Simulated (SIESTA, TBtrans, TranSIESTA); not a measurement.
# Transport through 2 Pb atoms in a Pt chain, part 3 of 3

Which level of theory is enough for the transmission of 2 Pb atoms in a Pt chain? The current runs along the third cell vector; the first and last atoms are layers of the leads.

SIESTA 5.4.2, TranSIESTA 5.4.2 and TBtrans 5.4.2; PBE, numerical atomic orbitals (DZP), PseudoDojo norm-conserving files converted to PSML; other levels are named step by step (the session's first sound run).

So far, transmission at the Fermi level: step 4 (T(E) at 0 V, case PBE, DZP) 2.44; step 6 (case basis TZP) 2.45; step 8 (case basis SZ) 2.68.

**10. Transmission at zero bias, case two zetas on s and p semicore shells**

This step: PBE, numerical atomic orbitals (DZP), PseudoDojo norm-conserving files converted to PSML; open system by non-equilibrium Green functions (TBtrans 5.4.2).

TBT.fdf

```
TS.Voltage 0 eV
%block TBT.k
  1 0 0 0.0
  0 1 0 0.0
  0 0 1 0.0
%endblock TBT.k
%block TBT.Contour.line
  from -2.0125 eV to 2.0125 eV
  delta 0.025 eV
  method mid-rule
%endblock TBT.Contour.line
TBT.T.Bulk true
TBT.DOS.Gf true
TBT.T.Eig 3
TBT.Elecs.Eta 0.0001 eV
TBT.DOS.A true
TBT.Current.Orb true
%include DEV.fdf
```

Command:

```
$ OMP_NUM_THREADS=1 mpirun -n 2 tbtrans TBT.fdf > semicore.tbt0.out
```

The log of the run:

```text
[set-up: chosen lines alone; mixer, timer, moment and ruler lines and repeats of a warning are left out throughout]
                           *  WELCOME TO TBtrans  *
reinit: Reading from file TBT.fdf
reinit: System Label: DEV
tbt: Number of transport k-points = 1
tbt: Electronic temperature (reference)             =  300.0000 K
tbt: No applied bias
tbt:           >> Electrodes <<
tbt: >> Left
tbt:   Chemical shift                               =    0.000000 eV
tbt:   Electronic temperature                       =  300.000000 K
[...]
tbt:   Chemical shift                               =    0.000000 eV
tbt:   Electronic temperature                       =  300.000000 K
tbt:   Electrode self-energy imaginary Eta          =  0.1000E-03 eV
ts:              >> TBtrans contour <<
 Left principal cell is perfect!
 Right principal cell is perfect!
Region (6): [A]-device
  [ 5 -- 10 ]
  [ 1 -- 4 ]
  [ 5 -- 7 ]
  [ 11 -- 14 ]
  [ 8 -- 10 ]
Region (4): [TRI] device region
tbt: [memory] sum of electrode and sparse: 1.480 MB
tbt: Estimated file size of DEV.TBT.nc: 6.360 MB
[...]
Currents (ensure entire Fermi function window):
Left -> Right, V [V] / I [A]:  0.00000     V /  0.00000     A
Left -> Right, V [V] / P [W]:  0.00000     V /  0.00000     W
```

Elapsed: 6.7 s, on 2 MPI ranks of Arm Neoverse V2, shared host; peak memory 0.2 GiB.

One spin. The transmission by energy, zero at the Fermi level:

| energy (eV) | transmission |
| --- | --- |
| -2.0000 | 0.938 |
| -1.7500 | 1.00 |
| -1.5000 | 1.03 |
| -1.2500 | 1.04 |
| -1.0000 | 1.07 |
| -0.7500 | 1.19 |
| -0.5000 | 1.44 |
| -0.2500 | 1.90 |
| 0.0000 | 2.45 |
| 0.2500 | 2.83 |
| 0.4250 | 2.89 |
| 0.5000 | 2.87 |
| 0.7500 | 1.62 |
| 1.0000 | 0.900 |
| 1.2500 | 0.906 |
| 1.5000 | 0.914 |
| 1.7500 | 0.924 |
| 2.0000 | 0.935 |

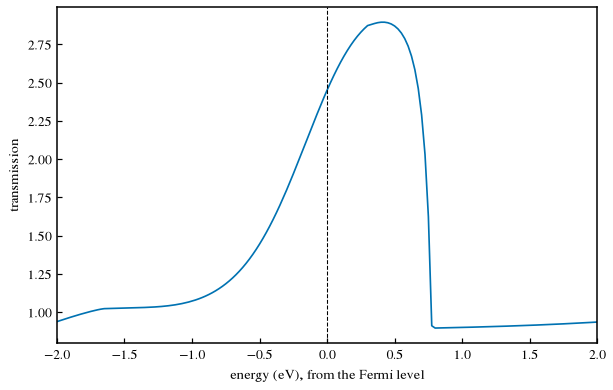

Transmission, plotted against energy.

The conductance is 2.45 G0, within 0.5 % of that of the case PBE, DZP. The largest eigenchannels at the Fermi level pass 0.90, 0.77 and 0.77.

**11. Self-consistent junction, 0 V, case basis DZ**

This step: PBE, numerical atomic orbitals (DZ), PseudoDojo norm-conserving files converted to PSML; open system by non-equilibrium Green functions (TranSIESTA 5.4.2).

Changed here: basis DZ. A smaller basis is cheaper as a rule and a larger one more complete; the conductance shows what that is worth. The electrode was run again at this level first.

DEV.fdf

```
SystemLabel DEV
NumberOfAtoms 14
NumberOfSpecies 2
%block ChemicalSpeciesLabel
  1 78 Pt
  2 82 Pb
%endblock ChemicalSpeciesLabel
LatticeConstant 1.0 Ang
%block LatticeVectors
  9.000000 0.000000 0.000000
  0.000000 9.000000 0.000000
  0.000000 0.000000 34.591000
%endblock LatticeVectors
AtomicCoordinatesFormat Ang
%block AtomicCoordinatesAndAtomicSpecies
  4.500000 4.500000 1.200000 1
  4.500000 4.500000 3.600000 1
  4.500000 4.500000 6.000000 1
  4.500000 4.500000 8.400000 1
  4.500000 4.500000 10.800000 1
  4.500000 4.500000 13.200000 1
  4.500000 4.500000 15.845500 2
  4.500000 4.500000 18.745500 2
  4.500000 4.500000 21.391000 1
  4.500000 4.500000 23.791000 1
  4.500000 4.500000 26.191000 1
  4.500000 4.500000 28.591000 1
  4.500000 4.500000 30.991000 1
  4.500000 4.500000 33.391000 1
%endblock AtomicCoordinatesAndAtomicSpecies
XC.Functional GGA
XC.Authors PBE
PAO.BasisSize DZ
PAO.EnergyShift 0.01 Ry
PAO.SplitNorm 0.15
Mesh.Cutoff 300 Ry
ElectronicTemperature 300 K
Spin non-polarized
MaxSCFIterations 200
SCF.MustConverge true
SCF.DM.Tolerance 0.002
SCF.H.Tolerance 0.03 eV
TS.SCF.DM.Tolerance 0.0001
TS.SCF.H.Tolerance 2.205e-04 Ry
SCF.Mixer.Method Pulay
SCF.Mixer.Weight 0.1
SCF.Mixer.History 10
WriteMullikenPop 1
%block kgrid.MonkhorstPack
  1 0 0 0.0
  0 1 0 0.0
  0 0 5 0.0
%endblock kgrid.MonkhorstPack
%block TS.Elecs
  Left
  Right
%endblock TS.Elecs
%block TS.Elec.Left
  HS ELEC.TSHS
  chemical-potential Left
  semi-inf-direction -A3
  electrode-position 1
  bulk true
  Eta 0.0001 eV
  Out-of-core true
  tbt.Out-of-core false
%endblock TS.Elec.Left
%block TS.Elec.Right
  HS ELEC.TSHS
  chemical-potential Right
  semi-inf-direction +A3
  electrode-position end -1
  bulk true
  Eta 0.0001 eV
  Out-of-core true
  tbt.Out-of-core false
%endblock TS.Elec.Right
%block TS.ChemPots
  Left
  Right
%endblock TS.ChemPots
%block TS.ChemPot.Left
  mu V/2
  contour.eq
    begin
      C-Left
      T-Left
    end
%endblock TS.ChemPot.Left
%block TS.Contour.C-Left
  part circle
  from -120.0 eV + V/2 to -10 kT + V/2
  points 40
  method g-legendre
%endblock TS.Contour.C-Left
%block TS.Contour.T-Left
  part tail
  from prev to inf
  points 10
  method g-fermi
%endblock TS.Contour.T-Left
%block TS.ChemPot.Right
  mu -V/2
  contour.eq
    begin
      C-Right
      T-Right
    end
%endblock TS.ChemPot.Right
%block TS.Contour.C-Right
  part circle
  from -120.0 eV - V/2 to -10 kT - V/2
  points 40
  method g-legendre
%endblock TS.Contour.C-Right
%block TS.Contour.T-Right
  part tail
  from prev to inf
  points 10
  method g-fermi
%endblock TS.Contour.T-Right
TS.Elecs.Neglect.Principal true
TS.Contours.Eq.Pole 2.5 eV
%block TS.Contours.nEq
  neq
%endblock TS.Contours.nEq
%block TS.Contour.nEq.neq
  part line
  from -|V|/2 - 5 kT to |V|/2 + 5 kT
  delta 0.02 eV
  method mid-rule
%endblock TS.Contour.nEq.neq
SaveElectrostaticPotential true
DM.UseSaveDM true
SolutionMethod transiesta
TS.Voltage 0 eV
TS.SCF.dQ.Converge false
TS.Contours.nEq.Eta 0.005 eV
```

Command:

```
$ OMP_NUM_THREADS=1 mpirun -n 2 siesta DEV.fdf > dz.scf0.out
```

The log of the run:

```text
[...]
initatomlists: Number of atoms, orbitals, and projectors:     14   218   420
siesta: k-grid: Number of k-points = 3
ts: Voltage                                         =    0.0000 Volts
Attempting to read DM, EDM from TSDE file... Failed...
Attempting to read DM from file... Failed...
InitMesh: MESH = 96 x 96 x 384 = 3538944
[...]
iscf     Eharris(eV)        E_KS(eV)     FreeEng(eV)     dDmax    Ef(eV) dHmax(eV)
[...]
ts-scf:   11   -56327.866985   -56327.844871   -56327.844871  0.000980 -4.765798  0.013168
[...]
ts-q:    99.667    71.681     0.306    71.682     0.306  0.459E-02
ts-scf:   14   -56327.838310   -56327.838331   -56327.838331  0.000004 -4.765798  0.000042
[...]
SCF Convergence by DM+H criterion
max |DM_out - DM_in|         :     0.0000038831
max |H_out - H_in|      (eV) :     0.0000424103
     Q(TS) - Q(dev)          :     0.0045865561
SCF cycle converged after 14 iterations
Total charge                  [Q]  :    244.00459
Excess charge                [dQ]  :  4.58656E-03
siesta:         Total =  -46400.498922
siesta:         Fermi =      -4.765798
dhscf: Vacuum level (max, mean) =    0.160446   -0.109797 eV
Job completed
```

Run time: 42 s. Hardware: 2 MPI ranks; peak memory 0.81 GiB.

The open region is not held to a fixed charge; it ends 0.0046 electron over neutrality, which is small. The largest force on an atom between the electrode layers and over 3 Å from them is 1.1 eV/Å, so this geometry lies well off its minimum at this level.

**12. Transmission at zero bias, case basis DZ**

This step: PBE, numerical atomic orbitals (DZ), PseudoDojo norm-conserving files converted to PSML; open system by non-equilibrium Green functions (TBtrans 5.4.2).

TBT.fdf is that of step 10.

Command:

```
$ OMP_NUM_THREADS=1 mpirun -n 2 tbtrans TBT.fdf > dz.tbt0.out
```

The log of the run:

```text
[set-up: chosen lines alone; mixer, timer, moment and ruler lines and repeats of a warning are left out throughout]
                           *  WELCOME TO TBtrans  *
reinit: Reading from file TBT.fdf
reinit: System Label: DEV
tbt: Number of transport k-points = 1
tbt: Electronic temperature (reference)             =  300.0000 K
tbt: No applied bias
tbt:           >> Electrodes <<
tbt: >> Left
tbt:   Chemical shift                               =    0.000000 eV
tbt:   Electronic temperature                       =  300.000000 K
[...]
tbt:   Electronic temperature                       =  300.000000 K
tbt:   Electrode self-energy imaginary Eta          =  0.1000E-03 eV
ts:              >> TBtrans contour <<
 Left principal cell is perfect!
 Right principal cell is perfect!
Region (6): [A]-device
  [ 5 -- 10 ]
  [ 1 -- 4 ]
  [ 5 -- 7 ]
  [ 11 -- 14 ]
  [ 8 -- 10 ]
Region (4): [TRI] device region
tbt: [memory] sum of electrode and sparse: 803.641 kB
tbt: Estimated file size of DEV.TBT.nc: 3.366 MB
[...]
Currents (ensure entire Fermi function window):
Left -> Right, V [V] / I [A]:  0.00000     V /  0.00000     A
Left -> Right, V [V] / P [W]:  0.00000     V /  0.00000     W
```

Wall time 3 s (2 MPI ranks); peak memory 0.2 GiB.

One spin. The transmission by energy, zero at the Fermi level:

| energy (eV) | transmission |
| --- | --- |
| -2.0000 | 0.967 |
| -1.7500 | 1.03 |
| -1.5000 | 1.05 |
| -1.2500 | 1.07 |
| -1.0000 | 1.12 |
| -0.7500 | 1.27 |
| -0.5000 | 1.57 |
| -0.2500 | 2.04 |
| 0.0000 | 2.51 |
| 0.2500 | 2.79 |
| 0.5000 | 2.87 |
| 0.5750 | 2.88 |
| 0.7500 | 0.927 |
| 1.0000 | 0.937 |
| 1.2500 | 0.949 |
| 1.5000 | 0.963 |
| 1.7500 | 0.976 |
| 2.0000 | 0.988 |

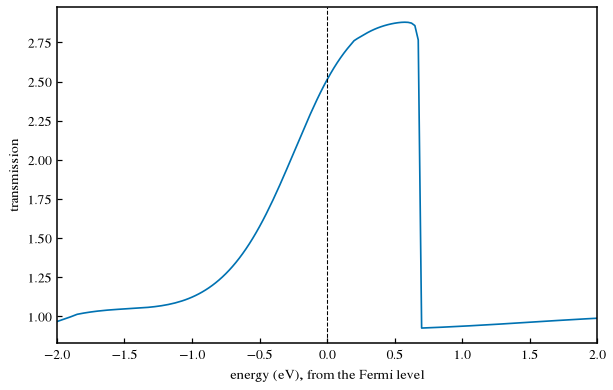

Transmission, plotted against energy.

The conductance is 2.51 G0, 2.9 % over that of the case PBE, DZP. The largest eigenchannels at the Fermi level pass 0.92, 0.80 and 0.80.

**13. The ladder of levels**

This step: transmission of one junction over levels of basis, functional and code, with cost (SIESTA post-processed).

The levels are set side by side. They share one geometry, unless a row names other leads, so they differ by the settings that each row names.

Times from shared hosts. Ladder, by row:

| level | program | T at E_F, sum over listed spins | conductance (G0) | r.m.s. of T(E) from the first row | core-minutes, all zero-bias steps |
| --- | --- | --- | --- | --- | --- |
| PBE, DZP | TBtrans | 2.442 | 2.439 | 0 | 1.88 |
| basis TZP | TBtrans | 2.45 | 2.447 | 0.01234 | 2.41 |
| basis SZ | TBtrans | 2.684 | 2.68 | 0.1901 | 1.32 |
| two zetas on s and p semicore shells | TBtrans | 2.45 | 2.447 | 0.0745 | 2.27 |
| basis DZ | TBtrans | 2.512 | 2.508 | 0.1267 | 1.69 |

1e-10 stands for smaller values and for energies where a level's lead has no channel. Transmission against energy, zero at the Fermi level:

| energy (eV) | PBE, DZP | basis TZP | basis SZ | two zetas on s and p semicore shells | basis DZ |
| --- | --- | --- | --- | --- | --- |
| -2.0000 | 0.932 | 0.929 | 1.02 | 0.938 | 0.967 |
| -1.7500 | 1.00 | 0.999 | 1.04 | 1.00 | 1.03 |
| -1.5000 | 1.03 | 1.03 | 1.04 | 1.03 | 1.05 |
| -1.2500 | 1.04 | 1.04 | 1.07 | 1.04 | 1.07 |
| -1.0000 | 1.07 | 1.08 | 1.19 | 1.07 | 1.12 |
| -0.7500 | 1.19 | 1.19 | 1.43 | 1.19 | 1.27 |
| -0.5000 | 1.44 | 1.45 | 1.83 | 1.44 | 1.57 |
| -0.2500 | 1.90 | 1.91 | 2.31 | 1.90 | 2.04 |
| 0.0000 | 2.44 | 2.45 | 2.68 | 2.45 | 2.51 |
| 0.2500 | 2.82 | 2.83 | 2.88 | 2.83 | 2.79 |
| 0.4250 | 2.90 | 2.91 | 2.94 | 2.89 | 2.86 |
| 0.5000 | 2.88 | 2.89 | 2.95 | 2.87 | 2.87 |
| 0.7500 | 0.900 | 0.909 | 0.971 | 1.62 | 0.927 |
| 1.0000 | 0.905 | 0.913 | 0.984 | 0.900 | 0.937 |
| 1.2500 | 0.911 | 0.919 | 0.994 | 0.906 | 0.949 |
| 1.5000 | 0.918 | 0.925 | 0.999 | 0.914 | 0.963 |
| 1.7500 | 0.927 | 0.933 | 0.999 | 0.924 | 0.976 |
| 2.0000 | 0.938 | 0.943 | 0.993 | 0.935 | 0.988 |

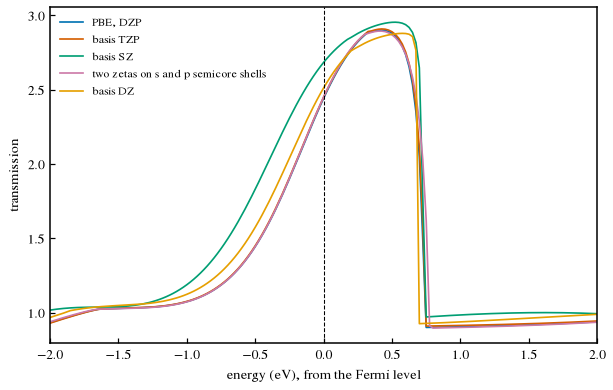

Transmission, plotted against energy.

**14. Self-consistent junction, 0 V: weight = 0.3 and history = 16**

This step: PBE, numerical atomic orbitals (DZP), PseudoDojo norm-conserving files converted to PSML; open system by non-equilibrium Green functions (TranSIESTA 5.4.2).

Changed here: weight 0.3, history 16. The mixing changes the road to self-consistency and should leave the result alone.

Edit DEV.fdf of step 11 so:

```diff
@@ -32,3 +32,3 @@
 XC.Authors PBE
-PAO.BasisSize DZ
+PAO.BasisSize DZP
 PAO.EnergyShift 0.01 Ry
@@ -45,4 +45,4 @@
 SCF.Mixer.Method Pulay
-SCF.Mixer.Weight 0.1
-SCF.Mixer.History 10
+SCF.Mixer.Weight 0.3
+SCF.Mixer.History 16
 WriteMullikenPop 1
```

Command:

```
$ OMP_NUM_THREADS=1 mpirun -n 2 siesta DEV.fdf > dzp.v0.scf0.out
```

The log of the run:

```text
[...]
initatomlists: Number of atoms, orbitals, and projectors:     14   264   420
siesta: k-grid: Number of k-points = 3
ts: Voltage                                         =    0.0000 Volts
Attempting to read DM, EDM from TSDE file... Failed...
Attempting to read DM from file... Failed...
InitMesh: MESH = 96 x 96 x 384 = 3538944
[...]
iscf     Eharris(eV)        E_KS(eV)     FreeEng(eV)     dDmax    Ef(eV) dHmax(eV)
[...]
ts-scf:    9   -56281.469956   -56281.473482   -56281.473482  0.000152 -5.184334  0.001354
[...]
ts-q:    99.201    71.266     0.764    71.266     0.764  0.828E-02
ts-scf:   12   -56281.477758   -56281.478431   -56281.478431  0.000029 -5.184334  0.002071
[...]
SCF Convergence by DM+H criterion
max |DM_out - DM_in|         :     0.0000289114
max |H_out - H_in|      (eV) :     0.0020706188
     Q(TS) - Q(dev)          :     0.0082765792
SCF cycle converged after 12 iterations
Total charge                  [Q]  :    244.00828
Excess charge                [dQ]  :  8.27658E-03
siesta:         Total =  -46412.428960
siesta:         Fermi =      -5.184334
dhscf: Vacuum level (max, mean) =    0.153223   -0.131131 eV
Job completed
```

Run time: 50 s. Hardware: 2 MPI ranks; peak memory 0.84 GiB.

The open region is not held to a fixed charge; it ends 0.0083 electron over neutrality, which is small. The largest force on an atom between the electrode layers and over 3 Å from them is 1.3 eV/Å, so this geometry lies well off its minimum at this level.

**15. Transmission at zero bias: weight = 0.3 and history = 16**

This step: PBE, numerical atomic orbitals (DZP), PseudoDojo norm-conserving files converted to PSML; open system by non-equilibrium Green functions (TBtrans 5.4.2).

TBT.fdf is that of step 12.

Command:

```
$ OMP_NUM_THREADS=1 mpirun -n 2 tbtrans TBT.fdf > dzp.v0.tbt0.out
```

The log of the run:

```text
[set-up: chosen lines alone; mixer, timer, moment and ruler lines and repeats of a warning are left out throughout]
                           *  WELCOME TO TBtrans  *
reinit: Reading from file TBT.fdf
reinit: System Label: DEV
tbt: Number of transport k-points = 1
tbt: Electronic temperature (reference)             =  300.0000 K
tbt: No applied bias
tbt:           >> Electrodes <<
tbt: >> Left
tbt:   Chemical shift                               =    0.000000 eV
tbt:   Electronic temperature                       =  300.000000 K
[...]
tbt:   Chemical shift                               =    0.000000 eV
tbt:   Electronic temperature                       =  300.000000 K
tbt:   Electrode self-energy imaginary Eta          =  0.1000E-03 eV
ts:              >> TBtrans contour <<
 Left principal cell is perfect!
 Right principal cell is perfect!
Region (6): [A]-device
  [ 5 -- 10 ]
  [ 1 -- 4 ]
  [ 5 -- 7 ]
  [ 11 -- 14 ]
  [ 8 -- 10 ]
Region (4): [TRI] device region
tbt: [memory] sum of electrode and sparse: 1.170 MB
tbt: Estimated file size of DEV.TBT.nc: 5.292 MB
[...]
Currents (ensure entire Fermi function window):
Left -> Right, V [V] / I [A]:  0.00000     V /  0.00000     A
Left -> Right, V [V] / P [W]:  0.00000     V /  0.00000     W
```

Run time: 4.2 s. Hardware: 2 MPI ranks; peak memory 0.21 GiB.

One spin. Transmission against energy, zero at the Fermi level:

| energy (eV) | transmission |
| --- | --- |
| -2.0000 | 0.932 |
| -1.7500 | 1.00 |
| -1.5000 | 1.03 |
| -1.2500 | 1.04 |
| -1.0000 | 1.07 |
| -0.7500 | 1.19 |
| -0.5000 | 1.44 |
| -0.2500 | 1.90 |
| 0.0000 | 2.44 |
| 0.2500 | 2.82 |
| 0.4250 | 2.90 |
| 0.5000 | 2.88 |
| 0.7500 | 0.900 |
| 1.0000 | 0.905 |
| 1.2500 | 0.911 |
| 1.5000 | 0.918 |
| 1.7500 | 0.927 |
| 2.0000 | 0.938 |

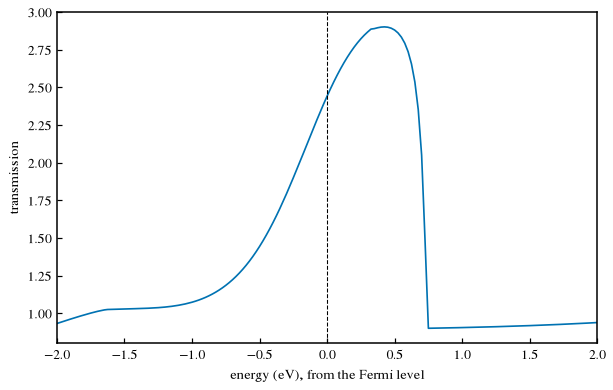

Transmission, plotted against energy.

The conductance is 2.44 G0, within 0.5 % of that of the case PBE, DZP. The largest eigenchannels at the Fermi level pass 0.91, 0.77 and 0.77.

**16. Outcome**

- conductance, PBE, DZP: 2.44 G₀
- conductance, basis TZP: 2.45 G₀
- conductance, basis SZ: 2.68 G₀
- conductance, two zetas on s and p semicore shells: 2.45 G₀
- conductance, basis DZ: 2.51 G₀
- conductance, weight 0.3, history 16: 2.44 G₀

The conductance is 2.44 G0 by PBE, DZP and spans 2.44 (PBE, DZP) to 2.68 G0 (basis SZ) over the 5 levels of the ladder counted here; side tests aren't counted. So the choice hardly matters here. In the case PBE, DZP the junction passes 61 % of what the lead's channels allow. Among rungs that give a conductance the cost spans 1.3 to 2.4 core-minutes on shared hosts, where costs within about 30 % count as alike and the number of cycles enters too; among the ladder's rungs the cheapest within 10 % of the conductance by PBE, DZP is basis SZ or basis DZ, a match at the Fermi level that need not hold over the whole curve. The geometry stands as built, unrelaxed; at zero bias the first case bears forces up to 1.3 eV/Å on atoms away from the electrode layers. No spin polarisation was allowed, although thin structures of Pt can carry moments. The leads are evenly spaced chains of single atoms, an idealisation: real ones can dimerise or buckle, and some carry moments. Spin-orbit coupling is left out. Of the session's 19 records, 5 are not shown: repeated electrode runs and relaxations, cycles of the same form as earlier ones, some side tests of settings, or summaries that rest on unsound runs.

[Logs are printed without paths, hosts, clocks, repeated set-up lines and the standing remarks that a program may print on its own settings, such as how far it seeks lower states.]

[Hosts, paths, dates, database ids (printed as entryN), source tags and the programs' standing remarks are cut or masked in the printed files.]

[The hand estimate by Mott's formula is printed only where it lies within 25 % of the full integral.]
